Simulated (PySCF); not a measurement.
## Excited-state calculation of C$_{2}$H$_{10}$OPSi (charge +1)

The run: excited-state calculation of C$_{2}$H$_{10}$OPSi, charge +1, SMILES CCO[SiH2][PH3+]. Method and program: TDDFT PBE0/ANO-RCC-VDZP, vertical, gas phase, core orbitals frozen in the response (PySCF 2.14.0).

Some settings of this run were made unusual or wrong on purpose. The geometry comes from this level: GFN2-xTB.

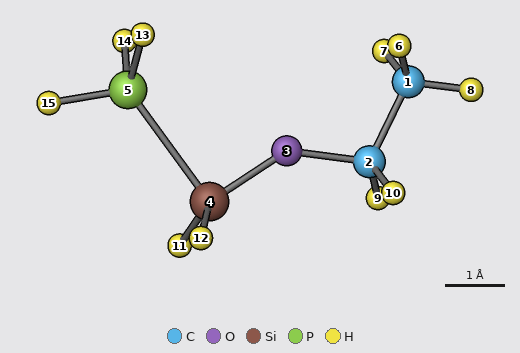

The input geometry (ball-and-stick view, seen at a tilt; atoms are numbered from 1 in the order of the input).

Outcome

- outcome: converged
- total energy: −787.368964 hartree
- HOMO: −12.71 eV
- LUMO: −5.68 eV
- mean polarisability: 68.93 a.u.
- lowest excitation: 5.76 eV
- hardware: 1 CPU thread, shared host
- wall time: 23 s
- peak memory: 0.61 GiB

Diagnosis

Some settings of this run were drawn to be unusual or wrong. It converged; results that depend on the unusual settings are not reference values.

The input
```
{"job": {"kind": "uv", "xc": "PBE0", "basis": "ANO-RCC-VDZP", "nstates": 3, "ntriplets": 0, "tda": false, "scf": {"conv": 1e-15, "max_cycle": 61}}, "charge": 1, "multiplicity": 1}
C     -2.338960     0.608945     0.115328
C     -1.552405    -0.686516     0.149498
O     -0.166008    -0.393158    -0.011420
Si     1.226225    -1.146632    -0.085667
P      2.436856     0.845995    -0.371906
H     -2.195020     1.117350    -0.834267
H     -2.024667     1.266969     0.921021
H     -3.395512     0.390611     0.236315
H     -1.687335    -1.201523     1.103569
H     -1.859998    -1.352901    -0.659794
H      1.737802    -1.695823     1.164629
H      1.495032    -1.901259    -1.304214
H      2.155210     1.626873    -1.471121
H      2.362430     1.802041     0.616905
H      3.801935     0.727017    -0.497307
```

The first line tells a small driver script what to run in PySCF; the rest is the geometry in Å.

Launch command:
```bash
OMP_NUM_THREADS=1 python <driver script> task.json out
```

Log
```
final grid: 111200 points
cycle   1  E = -787.2735621286  dE =  6.364e-01  |g| = 6.664e-01  |ddm| = 4.842e+00
cycle   2  E = -787.0946618997  dE =  1.789e-01  |g| = 1.169e+00  |ddm| = 1.430e+00
cycle   3  E = -787.3660779821  dE = -2.714e-01  |g| = 1.076e-01  |ddm| = 1.043e+00
cycle   4  E = -787.3686137031  dE = -2.536e-03  |g| = 3.722e-02  |ddm| = 1.328e-01
cycle   5  E = -787.3689536954  dE = -3.400e-04  |g| = 5.926e-03  |ddm| = 3.452e-02
cycle   6  E = -787.3689630122  dE = -9.317e-06  |g| = 1.281e-03  |ddm| = 7.447e-03
cycle   7  E = -787.3689635131  dE = -5.009e-07  |g| = 2.399e-04  |ddm| = 1.610e-03
cycle   8  E = -787.3689635306  dE = -1.755e-08  |g| = 6.278e-05  |ddm| = 3.007e-04
cycle   9  E = -787.3689635316  dE = -9.766e-10  |g| = 1.868e-05  |ddm| = 6.833e-05
cycle  10  E = -787.3689635317  dE = -7.958e-11  |g| = 4.341e-06  |ddm| = 2.118e-05
cycle  11  E = -787.3689635317  dE = -3.411e-12  |g| = 1.146e-06  |ddm| = 6.128e-06
cycle  12  E = -787.3689635317  dE = -3.865e-12  |g| = 1.360e-07  |ddm| = 1.337e-06
cycle  13  E = -787.3689635317  dE = -6.821e-13  |g| = 7.675e-08  |ddm| = 3.130e-07
cycle  14  E = -787.3689635317  dE =  2.274e-12  |g| = 1.241e-08  |ddm| = 9.100e-08
cycle  15  E = -787.3689635317  dE =  4.547e-13  |g| = 9.314e-09  |ddm| = 8.030e-09
cycle  16  E = -787.3689635317  dE = -4.547e-13  |g| = 6.521e-09  |ddm| = 5.383e-09
cycle  17  E = -787.3689635317  dE = -5.002e-12  |g| = 4.614e-09  |ddm| = 4.536e-09
cycle  18  E = -787.3689635317  dE =  4.547e-12  |g| = 1.038e-08  |ddm| = 1.129e-08
cycle  19  E = -787.3689635317  dE = -4.547e-13  |g| = 7.521e-09  |ddm| = 2.898e-09
cycle  20  E = -787.3689635317  dE =  9.095e-13  |g| = 1.162e-08  |ddm| = 6.056e-09
cycle  21  E = -787.3689635317  dE =  2.046e-12  |g| = 2.942e-09  |ddm| = 9.919e-09
cycle  22  E = -787.3689635317  dE = -1.819e-12  |g| = 5.134e-09  |ddm| = 3.836e-09
cycle  23  E = -787.3689635317  dE = -1.819e-12  |g| = 4.207e-09  |ddm| = 1.690e-09
cycle  24  E = -787.3689635317  dE =  2.274e-12  |g| = 3.772e-09  |ddm| = 1.147e-09
cycle  25  E = -787.3689635317  dE =  0.000e+00  |g| = 3.462e-09  |ddm| = 7.295e-10
converged SCF energy = -787.3689635317

Static polarisability (au): isotropic 68.931, principal 57.101 69.021 80.670

Singlet excitations
state   eV       nm        f      main configurations
  1   5.7590    215.3   0.00000   H->L 0.96
  2   6.1825    200.5   0.00955   H-1->L 0.97
  3   6.5620    188.9   0.00743   H->L+1 0.98
```

Hardware: one thread of Arm Neoverse V2. The machine was shared with other jobs.
